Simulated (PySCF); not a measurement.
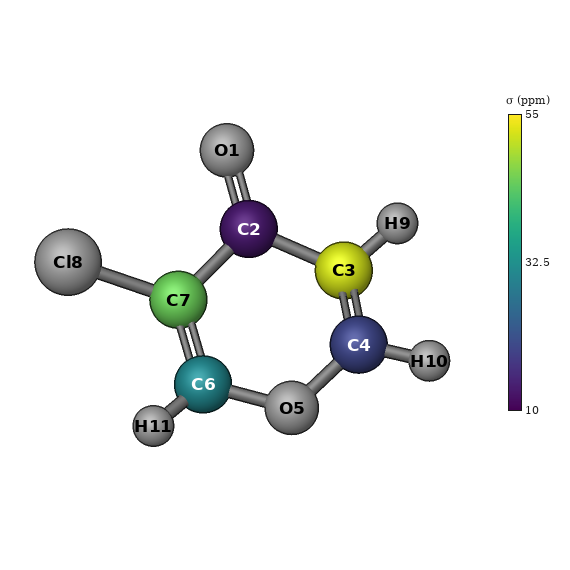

Atoms are coloured by their isotropic NMR shieldings (C only, the others grey). Geometry: a frame of a GFN2-xTB molecular-dynamics simulation, not a minimum. Properties computed with GIAO PBE0/pcSseg-1 NMR shielding, non-relativistic, gas phase (PySCF 2.14.0).

List the isotropic NMR shieldings of the C atoms.

```
atom  σ (ppm)
  C2     13.1
  C3     51.9
  C4     19.5
  C6     30.8
  C7     44.9
```

The PBE0/pcSseg-1 NMR shielding run behind this (11 atoms in its input) took 48 s of wall time on one thread (processor not recorded).
